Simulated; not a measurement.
# Hg: a closer look at a trial structure

The task, for Hg: see whether it has a gap, which orbitals make up the states near it and how charge is shared, tighten the relaxation and compute its phonons.

Method: DFT PBE, scalar-relativistic, plane waves, PAW.

1 further run of the same task is left out (set aside as unsound or not needed).

## Step 1: The structure to begin with

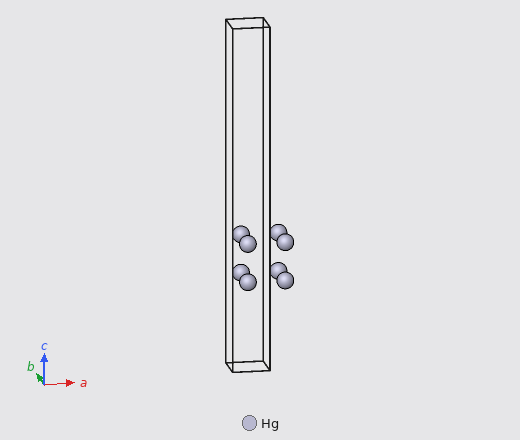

Start, viewed slightly off an axis; mercury light grey. 2×2×1 cells are drawn.

Structure file:

```
Hg
1.0
     3.19112    0.00000    0.00000
     0.00000    3.19112    0.00000
     0.00000    0.00000   29.82745
Hg
2
Direct
  0.50000 0.50000 0.24605
  0.50000 0.50000 0.35742
```

It is the end of an earlier relaxation with the same method, from a generated guess; it needn't be the stable form of this composition. At a tolerance of 0.05 Å it has layer group p4/mmm (No. 61); it has 5.09 Å²/atom, an uncorrected energy of +0.08 eV/atom over the standard state.

Only a and b are periodic; c spans vacuum, so the box's volume, pressure and space group aren't properties of the sheet.

## Step 2: Static run: bands, density of states and charges

The input, input.yaml:

```yaml
crystal:
  lattice:
    - [3.1911231538, 0.0, 0.0]
    - [0.0, 3.1911231538, 0.0]
    - [0.0, 0.0, 29.82744976]
  atoms:
    - { symbol: Hg, position: [0.5, 0.5, 0.2460502281] }
    - { symbol: Hg, position: [0.5, 0.5, 0.3574207406] }
  periodic: [true, true, false]
basis:
  ecutwfc: 420
kpoints:
  mp_grid: { grid: [16, 16, 1] }
  band_path:
    path: [[0.0, 0.0, 0.0], [0.0, 0.5, 0.0], [0.5, 0.5, 0.0], [0.0, 0.0, 0.0]]
    npoints: 14
hamiltonian:
  xc: pbe
scf:
  occupations: { method: gaussian, width: 0.1 }
  n_extra_bands: 6
output:
  forces: true
  stress: true
  eigenvalues: true
  populations: true
  dos: { projected: true, de: 0.02, nscf_kmesh: { grid: [20, 20, 1] } }
  bader: true
```

The run is started by

```bash
dft run input.yaml --threads 1 --pin off --max-ram 2048MiB --backend cpu --events-out ev --progress --plain --runs-dir out
```

Output:

```text
Warning: RAYON_NUM_THREADS=1 ignored (pool sized by the plan → 1); use --threads N
scf.n_extra_bands = 6 over 20 filled bands (N_el = 40.0): the run solves 26 bands
Engine: dft, aarch64-unknown-linux-gnu
Pseudopotentials: kind: paw
Pseudopotential: Hg, paw, valence charge 20, recommended cutoff 420 eV (normal), Hg.paw
Functional definition: PBE
  parameter kappa = 0.804
  parameter beta = 0.06672455060314922
  exchange = pbe_x(kappa = kappa, mu = beta*pi^2/3)
  correlation = pbe_c(beta = beta)
Crystal: 2 atoms, lattice volume = 303.741 Å³
Basis set: ecut = 420 eV, 5979 PW (Γ), exchange–correlation on 48×48×400 points (8 copies of the dense FFT grid, shifted against one another)
Bands: 26, of which v1, the nominal top of the filled ones, is band 20 counted from 1 (19 counted from 0)
Symmetry: 16 space group operations
Space group: P4/mmm (ITA 123), of the structure as read, at distance tolerance 6.7e-5 Å
k-points: 45 of 256
Non-local potential: Hg, projectors of the file, l = 0: 3, l = 1: 2, l = 2: 2, l = 3: 1
PAW form: soft (Blöchl's): semilocal exchange-correlation on the pseudo side does not see the compensation charge
PAW one-centre angular grid: Hg, 590 points (default); XC on 64 Gauss nodes
Initial density: superposition of atomic densities (neutral atoms: chi_scale 0, normalization atom), corrected by the library's trained network
Initial wavefunctions: pseudopotential atomic-orbital guess
Functional: x = pbe(κ = 0.804, μ = 0.2195149727645171), c = pbe(β = 0.06672455060314922)
SCF iter   1: F=—  HF=-27626.729723 eV  |F-HF|=—  |Δ(HF+E_count)|=         —  Δρ=6.56e-4  dr2=3.92e-3  ethr=1.77e-3  ⟨swp⟩=12.1  Hψ=7680  notcnv=0
preconditioner: auto → LDOS  [metal: Δε(μ)=0.076 eV  Ē_g=10.188 eV  σ=0.100 eV  W_gap=0.41  n_scr=18 (ndim 8)  ℏωp=10.4 eV  f_vac=0.755  D(μ)=0.53/eV (n_scr^D=4)  β→1.0]
SCF iter   2: F=—  HF=-27626.735203 eV  |F-HF|=—  |Δ(HF+E_count)|=   5.48e-3  Δρ=7.35e-4  dr2=2.62e-3  ethr=9.80e-6  ⟨swp⟩=3.2  Hψ=3114  notcnv=0  defer=55
SCF iter   3: F=—  HF=-27626.734664 eV  |F-HF|=—  |Δ(HF+E_count)|=   5.40e-4  Δρ=2.46e-4  dr2=4.33e-4  ethr=6.55e-6  ⟨swp⟩=3.0  Hψ=2226  notcnv=0  defer=55
SCF iter   4: F=—  HF=-27626.734592 eV  |F-HF|=—  |Δ(HF+E_count)|=   7.20e-5  Δρ=6.45e-5  dr2=1.83e-5  ethr=1.08e-6  ⟨swp⟩=2.8  Hψ=1848  notcnv=0  defer=55
SCF iter   5: F=—  HF=-27626.734560 eV  |F-HF|=—  |Δ(HF+E_count)|=   3.16e-5  Δρ=2.20e-5  dr2=3.32e-6  ethr=4.59e-8  ⟨swp⟩=3.1  Hψ=2385  notcnv=0  defer=52
iter 6 met the thresholds in force, and the SCF goes on: an eigenvalue changes by 10.32 meV, over its tolerance of 10.00 meV (output.eigenvalues, Limitations)
SCF iter   6: F=-27626.734560 eV  HF=-27626.734560 eV  |F-HF|=1.21e-7  |Δ(HF+E_count)|=   1.09e-7  Δρ=4.68e-6  dr2=4.92e-8  ethr=2.50e-10  ⟨swp⟩=15.6  Hψ=8110  notcnv=0
SCF iter   7: F=-27626.734560 eV  HF=-27626.734560 eV  |F-HF|=2.87e-9  |Δ(HF+E_count)|=   1.29e-7  Δρ=1.34e-6  dr2=5.63e-9  ethr=1.23e-10  ⟨swp⟩=6.6  Hψ=5014  notcnv=0
SCF 1 converged in 7 iterations: F = -27626.734560 eV  dr2 = 5.63e-9
NSCF: frozen V_eff on 43 k-points
NSCF: frozen V_eff on 66 k-points
SCF converged after 7 iterations
an eigenvalue changed by more than its tolerance at an iteration that met the thresholds in force, so the SCF went on 1 time: the last check found none over its tolerance
Free energy (F): -27626.734560 eV
Harris-Foulkes:  -27626.734560 eV  (|F-HF|=2.87e-9)
Internal energy: -27626.732109 eV  (E = F + TS)
E sigma→0 (E₀):  -27626.733335 eV
Entropy (-TS):   -0.002451 eV (-1.225 meV/atom)
Fermi energy:    -3.791910 eV
--- Per-component energies (eV) ---
  E_band       = -1508.863658
  E_kinetic    = 1209.653967
  E_local      = -84183.145523  (includes V_loc(G=0)·N_el)
  E_nonlocal   = 145.316303
  E_hartree    = 41365.985870
  E_xc         = -440.298267
  E_vxc        = -523.442719  (∫ρ·V_xc dr)
  E_paw        = -19891.465102  (= ΣΔE_a)
  E_vpaw       = -889.225737  (= ΣTr[D̂ρ^β])
  E_aug_tail   = 0.001861  (compensation charges beyond the density's cutoff)
  E_ewald      = 34167.218781
  E_smearing   = -0.002451  (= −TS)
  E_closure    = 0.000000  (closes the sum)
  Σ components = -27626.734560   (vs F -27626.734560, Δ=0.00e0)
--- Forces (eV/Å), atoms counted from 1 ---
  atom   1  Hg    -0.00000000     0.00000000    -0.00030768
  atom   2  Hg    -0.00000000     0.00000000     0.00030768
  max |Σ_I F_I| component: 5.42e-20 eV/Å
--- 2D stress c σ (N/m, compression-positive) ---
        0.000066      -0.000000       0.000000
       -0.000000       0.000066       0.000000
        0.000000       0.000000       0.000000
  P = ½ c Tr σ = 0.0001 N/m
--- Band table (eV; the first three rows and the last of 45) ---
  k-point 0: bands = ["-118.3638", "-118.3637", "-66.8196", "-66.8136", "-66.7979", "-66.7979", "-66.7975", "-66.7975", "-11.1272", "-11.0837", "-11.0446", "-10.9261", "-10.2280", "-10.0268", "-10.0268", "-9.8646", "-9.8646", "-9.7056", "-9.6922", "-8.5481", "-3.8564", "-1.2473 (-1.2475°)", "-0.0141 (-0.0755°)", "0.3701", "1.0529", "1.5541"]
  k-point 1: bands = ["-118.3638", "-118.3637", "-66.8195", "-66.8135", "-66.7987", "-66.7983", "-66.7978", "-66.7974", "-11.1080", "-11.0621", "-11.0007", "-10.8828", "-10.2034", "-10.0437", "-10.0245", "-9.8881", "-9.8628", "-9.7231", "-9.7093", "-8.5115", "-3.7800", "-1.1848 (-1.1850°)", "0.0436 (-0.0178°)", "0.4297", "1.1100", "1.6152"]
  k-point 2: bands = ["-118.3638", "-118.3637", "-66.8194", "-66.8134", "-66.8009", "-66.8005", "-66.7976", "-66.7972", "-11.0795", "-11.0245", "-10.8622", "-10.7357", "-10.1941", "-10.0181", "-10.0044", "-9.9533", "-9.8577", "-9.7727", "-9.7574", "-8.3965", "-3.5576", "-0.9992 (-0.9994°)", "0.2163 (0.1551°)", "0.6081", "1.2803", "1.7974"]
  k-point 44: bands = ["-118.3630", "-118.3629", "-66.8173", "-66.8173", "-66.8169", "-66.8169", "-66.8165", "-66.8106", "-10.8947", "-10.8302", "-10.5740", "-10.5740", "-10.3100", "-10.3100", "-10.3031", "-9.6774", "-9.2750", "-9.2660", "-3.6182", "-2.3860", "-1.6401", "-1.6401", "-0.5171", "-0.5171", "1.8545", "3.2691"]
  ° read free of the cell's end (the report's vacuum.weakly_bound_levels)
--- Löwdin populations: 2 sites ---
  site symbol       q [e]
     0     Hg     19.8642
     1     Hg     19.8642
  spilling = 0.006789 (of n_electrons = 40.000000)
--- Bader charges: 2 sites ---
  site symbol  charge [e]  shift [e]
     0     Hg      0.0000     0.0000
     1     Hg      0.0000     0.0000
  estimated error of the sums over rays = 8.6e-5 e
```

It took 56 s on 1 thread of Arm Neoverse V1, shared host; peak memory 0.67 GiB.

Site by site:

```tsv
atom	Löwdin electrons	Bader charge (e)	Bader volume (Å³)
Hg1	19.86	+0.00	36.9
Hg2	19.86	+0.00	36.9
```

The Löwdin counts miss 0.27 of the 40 electrons, which the atomic orbitals do not span, so they are no charges.

From bands.tsv, the levels nearest the Fermi level at the path's corners, in eV from the Fermi level:

```tsv
point	band 17	band 18	band 19	band 20	band 21	band 22	band 23	band 24
Γ	-6.07	-5.91	-5.90	-4.76	-0.07	2.54	3.78	4.16
X	-6.03	-5.86	-2.74	-1.63	-0.53	0.59	2.78	5.79
M	-5.48	-5.47	0.17	1.41	2.15	2.15	3.27	3.27
Γ	-6.07	-5.91	-5.90	-4.76	-0.07	2.54	3.78	4.16
```

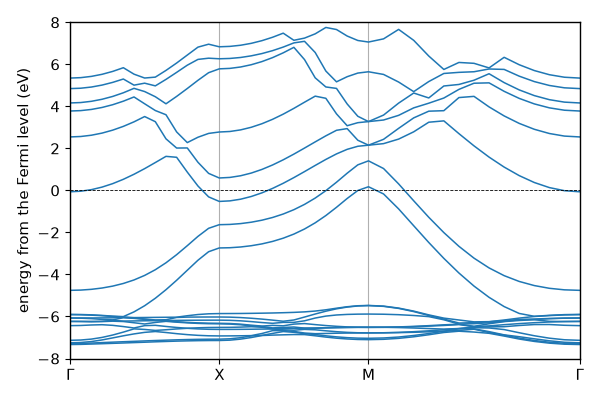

Bands along the path. Deeper bands lie below the window drawn.

States per cell in windows of 1 eV, from dos.tsv and pdos.tsv (zero at the Fermi level):

```
from  to  total  Hg 6s  Hg 5d
  -7  -6  16.24   0.39  15.83
  -6  -5   2.77   0.33   2.42
  -5  -4   0.75   0.65   0.09
  -4  -3   0.84   0.74   0.07
  -3  -2   0.85   0.75   0.06
  -2  -1   0.62   0.56   0.03
  -1   0   0.37   0.24   0.01
   0   1   0.78   0.09   0.00
   1   2   1.10   0.03   0.00
   2   3   1.47   0.02   0.00
   3   4   1.62   0.02   0.00
   4   5   2.12   0.02   0.00
```

The solved bands begin to run out at 5.3 eV, so nothing above is shown.

A further 18 or so states lie below the table's range.

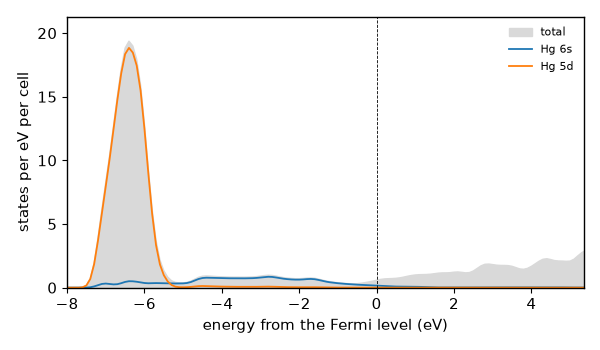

Total and projected density of states, smoothed over about 0.40 eV.

## Step 3: A further run, with the input changed

The input, input.yaml:

```yaml
crystal:
  lattice:
    - [3.1911231538, 0.0, 0.0]
    - [0.0, 3.1911231538, 0.0]
    - [0.0, 0.0, 29.82744976]
  atoms:
    - { symbol: Hg, position: [0.5, 0.5, 0.2460502281] }
    - { symbol: Hg, position: [0.5, 0.5, 0.3574207406] }
  periodic: [true, true, false]
basis:
  ecutwfc: 420
kpoints:
  mp_grid: { grid: [1, 1, 1] }
hamiltonian:
  xc: pbe
scf:
  occupations: { method: gaussian, width: 0.1 }
  max_iter: 60
output:
  forces: true
  eigenvalues: true
  stress: true
```

The run is started by

```bash
dft run input.yaml --threads 1 --pin off --max-ram 2048MiB --backend cpu --events-out ev --progress --plain --runs-dir out
```

Output, shortened:

```text
Warning: RAYON_NUM_THREADS=1 ignored (pool sized by the plan → 1); use --threads N
[...]
[... 3 set-up lines as earlier in the session ...]
[...]
Crystal: 2 atoms, lattice volume = 303.741 Å³
Basis set: ecut = 420 eV, 5979 PW (Γ), exchange–correlation on 48×48×400 points (8 copies of the dense FFT grid, shifted against one another)
Bands: 24, of which v1, the nominal top of the filled ones, is band 20 counted from 1 (19 counted from 0)
[... 2 set-up lines as earlier in the session ...]
k-points: 1
[...]
SCF iter   1: F=—  HF=-27637.250369 eV  |F-HF|=—  |Δ(HF+E_count)|=         —  Δρ=7.83e-3  dr2=7.51e-2  ethr=1.77e-3  ⟨swp⟩=6.0  Hψ=119  notcnv=0
[...]
SCF iter   7: F=-27637.262067 eV  HF=-27637.262067 eV  |F-HF|=5.41e-8  |Δ(HF+E_count)|=   1.06e-7  Δρ=3.72e-6  dr2=6.04e-8  ethr=2.50e-10  ⟨swp⟩=9.0  Hψ=160  notcnv=0
[...]
SCF converged after 7 iterations
Free energy (F): -27637.262067 eV
[...]
E sigma→0 (E₀):  -27637.262067 eV
Fermi energy:    -6.170425 eV
[...]
--- Forces (eV/Å), atoms counted from 1 ---
  atom   1  Hg    -0.00000000    -0.00000000    -0.11956487
  atom   2  Hg    -0.00000000    -0.00000000     0.11956487
[...]
--- 2D stress c σ (N/m, compression-positive) ---
      -23.112582       0.000000       0.000000
        0.000000     -23.112582       0.000000
        0.000000       0.000000       0.000000
  P = ½ c Tr σ = -23.1126 N/m
--- Band table (eV) ---
  k-point 0: bands = ["-118.2322", "-118.2321", "-66.7164", "-66.7103", "-66.6594", "-66.6594", "-66.6591", "-66.6591", "-11.0088", "-10.9649", "-10.9324", "-10.8090", "-10.2100", "-9.9198", "-9.9198", "-9.7548", "-9.7548", "-9.5245", "-9.5109", "-8.4959", "-3.8450", "-1.2381 (-1.2382°)", [...]
  ° read free of the cell's end (the report's vacuum.weakly_bound_levels)
```

Wall time 1.2 s (1 thread of Arm Neoverse V1, shared host); peak memory 0.34 GiB.

## Step 4: Can this result be trusted?

The run converged and reported no error. That alone doesn't make the input a sound one.

In the input, kpoints.mp_grid.grid is [1, 1, 1]. One k-point can't sample the Brillouin zone of so small a cell.

The way back: set kpoints.mp_grid.grid to [16, 16, 1].

```tsv
run	ending	energy change	gap (eV)	force (eV/Å)	cycles	time
step 2	converged	0	0.00	0.00	7	56 s
altered	converged	-5.26 eV/atom	4.65	0.12	7	1.2 s
```

Changing the k-point mesh moves the energy by -5.26 eV/atom, and a gap of 4.65 eV opens on the mesh and the largest force goes from 0.00 to 0.12 eV/Å. Sampling errors of the energy have no fixed sign. A gap read on a mesh depends on which points the mesh holds, and a coarse mesh shifts the density too.

## Step 5: Tight relaxation for the response runs, on the response runs' mesh and smearing

The input, input.yaml:

```yaml
crystal:
  lattice:
    - [3.1911231538, 0.0, 0.0]
    - [0.0, 3.1911231538, 0.0]
    - [0.0, 0.0, 29.82744976]
  atoms:
    - { symbol: Hg, position: [0.5, 0.5, 0.2460502281] }
    - { symbol: Hg, position: [0.5, 0.5, 0.3574207406] }
  periodic: [true, true, false]
basis:
  ecutwfc: 420
kpoints:
  mp_grid: { grid: [16, 16, 1] }
hamiltonian:
  xc: pbe
scf:
  occupations: { method: fermi_dirac, width: 0.15 }
output:
  forces: true
  stress: true
  eigenvalues: true
relax:
  adjacent_minimum: "off"
  f_tol: 0.001
  max_steps: 60
  cell: { stress_2d_tol: 0.005 }
```

The run is started by

```bash
dft run input.yaml --threads 1 --pin off --max-ram 2048MiB --backend cpu --events-out ev --progress --plain --runs-dir out
```

Output, shortened:

```text
Warning: RAYON_NUM_THREADS=1 ignored (pool sized by the plan → 1); use --threads N
band count auto-derived: 25 (N_el = 40.0; filled up to band 20; 24 by the electrons, moments and atoms)
[...]
[... 3 set-up lines as earlier in the session ...]
[...]
Crystal: 2 atoms, lattice volume = 303.741 Å³
Basis set: ecut = 420 eV, 5979 PW (Γ), exchange–correlation on 48×48×400 points (8 copies of the dense FFT grid, shifted against one another)
Bands: 25, of which v1, the nominal top of the filled ones, is band 20 counted from 1 (19 counted from 0)
[... 2 set-up lines as earlier in the session ...]
k-points: 45 of 256
[...]
  atom   1  Hg    -0.00000000    -0.00000000     0.00002366
  atom   2  Hg     0.00000000     0.00000000    -0.00002366
[...]
--- 2D stress c σ (N/m, compression-positive) ---
        0.004222       0.000000      -0.000000
        0.000000       0.004222       0.000000
       -0.000000       0.000000       0.000000
  P = ½ c Tr σ = 0.0042 N/m
--- Band table (eV; the first three rows and the last of 45) ---
[...]
  ° read free of the cell's end (the report's vacuum.weakly_bound_levels)
--- Relaxed structure (5 steps of the walk, 5 accepted, 1 SCFs on fresh bases) ---
  F+E_penalty+E_count = -27626.75671157 eV   max|allowed force component| = 2.366e-5 eV/Å   (the final SCF, on the basis selected at the relaxed cell)
  cell:  # Å, volume = 290.8025 Å³
    - [3.1224176676697413, -1.1611456174014646e-32, 2.0638018009988546e-114]
    - [-1.1611456174014646e-32, 3.1224176676697413, -1.2166316581634204e-111]
    - [1.9290369430144822e-113, -1.137186435975742e-110, 29.82744976]
  atoms:
    - { symbol: Hg, position: [0.5, 0.5, 0.24659114492181267] }
    - { symbol: Hg, position: [0.5, 0.5, 0.3568798237781874] }
```

Run time: 2.2 min. Hardware: 1 thread of Arm Neoverse V1, shared host; peak memory 0.61 GiB.

The steps of the relaxation:

```tsv
step	energy from step 1 (eV/cell)	largest force component (eV/Å)	area (Å²)
1	0.0000	0.0115	10.183
2	-0.0004	0.0085	10.158
3	-0.0030	0.0128	9.708
4	-0.0031	0.0006	9.737
5	-0.0031	0.0000	9.749
6	-0.0024	0.0000	9.749
```

Step 1 is the start. The plane-wave basis is chosen anew at step 6, where the geometry repeats and the energy can jump.

```tsv
	before	after
a (Å)	3.191	3.122
b (Å)	3.191	3.122
γ (°)	90.0	90.0
area (Å²/atom)	5.09	4.87
thickness between outermost nuclei (Å)	3.32	3.29
shortest distance (Å)	3.191	3.122
layer group	p4/mmm (No. 61)	p4/mmm (No. 61)
```

## Step 6: A run with other settings

The input, input.yaml:

```yaml
crystal:
  lattice:
    - [3.1224176677, 0.0, 0.0]
    - [0.0, 3.1224176677, 0.0]
    - [0.0, 0.0, 29.82744976]
  atoms:
    - { symbol: Hg, position: [0.5, 0.5, 0.2465911449] }
    - { symbol: Hg, position: [0.5, 0.5, 0.3568798238] }
  periodic: [true, true, false]
basis:
  ecutwfc: 420
kpoints:
  mp_grid: { grid: [16, 16, 1] }
hamiltonian:
  xc: pbe
scf:
  occupations: { method: fixed }
  max_iter: 60
output:
  forces: true
  eigenvalues: true
  stress: true
```

The run is started by

```bash
dft run input.yaml --threads 1 --pin off --max-ram 2048MiB --backend cpu --events-out ev --progress --plain --runs-dir out
```

Output, shortened:

```text
Warning: RAYON_NUM_THREADS=1 ignored (pool sized by the plan → 1); use --threads N
[...]
[... 3 set-up lines as earlier in the session ...]
[...]
Crystal: 2 atoms, lattice volume = 290.802 Å³
Basis set: ecut = 420 eV, 5747 PW (Γ), exchange–correlation on 48×48×400 points (8 copies of the dense FFT grid, shifted against one another)
Bands: 24, of which v1, the nominal top of the filled ones, is band 20 counted from 1 (19 counted from 0)
[... 1 set-up line as earlier in the session ...]
Space group: P4/mmm (ITA 123), of the structure as read, at distance tolerance 6.6e-5 Å
k-points: 45 of 256
[...]
SCF iter   1: F=—  HF=-27626.586206 eV  |F-HF|=—  |Δ(HF+E_count)|=         —  Δρ=1.69e-3  dr2=1.24e-2  ethr=1.77e-3  ⟨swp⟩=7.1  Hψ=5069  notcnv=0  defer=89
[...]
SCF iter   7: F=-27626.589884 eV  HF=-27626.589884 eV  |F-HF|=7.74e-8  |Δ(HF+E_count)|=   6.55e-8  Δρ=2.38e-6  dr2=1.67e-8  ethr=2.50e-10  ⟨swp⟩=17.1  Hψ=7756  notcnv=0
[...]
SCF converged after 7 iterations
Free energy (F): -27626.589884 eV
[...]
E sigma→0 (E₀):  -27626.589884 eV
Fermi energy:    -1.895181 eV
[...]
--- Forces (eV/Å), atoms counted from 1 ---
  atom   1  Hg    -0.00000000     0.00000000    -0.12888626
  atom   2  Hg     0.00000000     0.00000000     0.12888626
[...]
--- 2D stress c σ (N/m, compression-positive) ---
        2.156893      -0.000000       0.000000
       -0.000000       2.156893       0.000000
        0.000000       0.000000       0.000000
  P = ½ c Tr σ = 2.1569 N/m
--- Band table (eV; the first three rows and the last of 45) ---
  k-point 0: bands = ["-118.3174", "-118.3172", "-66.7717", "-66.7648", "-66.7475", "-66.7475", "-66.7470", "-66.7470", "-11.2128", "-11.1768", "-11.1665", "-11.0464", "-10.3391", "-9.9483", "-9.9483", "-9.7767", "-9.7767", "-9.5880", "-9.5741", "-8.5802", "-3.9456", "-1.2418 (-1.2419°)", [...]
  ° read free of the cell's end (the report's vacuum.weakly_bound_levels)
```

Wall time 20 s (1 thread of Arm Neoverse V1, shared host); peak memory 0.55 GiB.

## Step 7: Can this result be trusted?

The program finished normally, with warnings (band overlap at count, metallic iterate). Convergence says nothing about whether the input makes sense.

In the input, scf.occupations.method is fixed; scf.occupations.width is missing. What could go wrong: fixed occupations where they can't hold. It still converged here, which does not make the setting sound.

The way back: set scf.occupations.method to fermi_dirac and scf.occupations.width to 0.15.

```tsv
run	ending	energy change	gap (eV)	force (eV/Å)	cycles	time
step 5	converged	0	0.00	0.00	45	2.2 min
altered	converged	+71.1 meV/atom (σ→0)	0.00	0.13	7	20 s
```

Changing the smearing moves the energy by +71.1 meV/atom (σ→0 values), and the largest force goes from 0.00 to 0.13 eV/Å.

(Continued in part 2 of 2.)
